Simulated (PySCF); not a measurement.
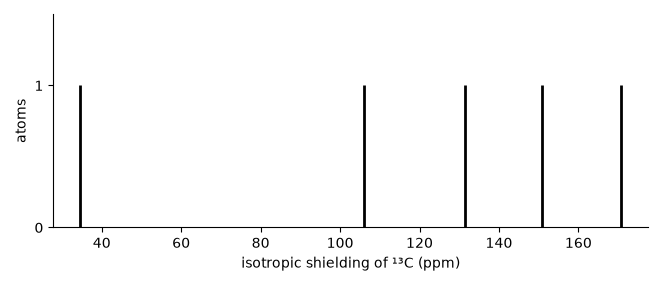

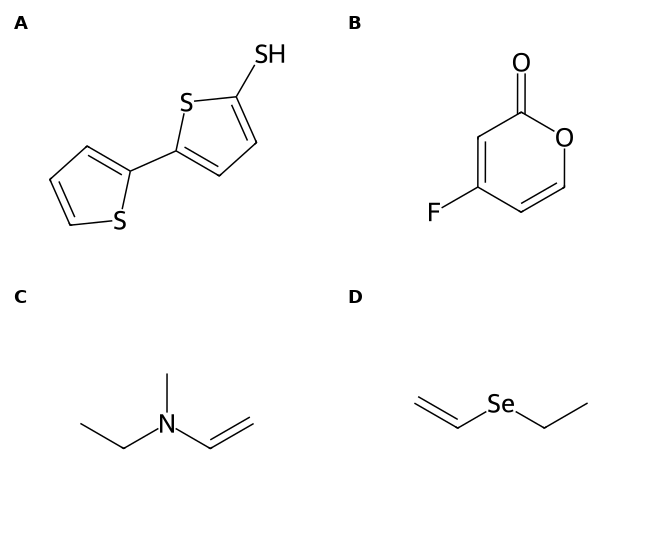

The sticks are computed shieldings of one of the molecules, for one fixed geometry (PBE0-D3(BJ)/def2-SVP) without averaging over rotations. Low shielding means a high chemical shift. Method: GIAO PBE0/pcSseg-1 NMR shielding, non-relativistic, IEF-PCM water (PySCF 2.14.0).

**Which molecule gives this pattern?**

C, `C=CN(C)CC`. Its 5 C atoms give lines at 34.6, 106.1, 131.4, 150.8, 170.7 ppm.

Cost: 4 timed runs behind this (PBE0/pcSseg-1 NMR shielding; inputs of 11 to 17 atoms) needed 13 to 42 s of wall time each, on one thread of Arm Neoverse V1 or Arm Neoverse V2. The hosts were shared with other jobs.
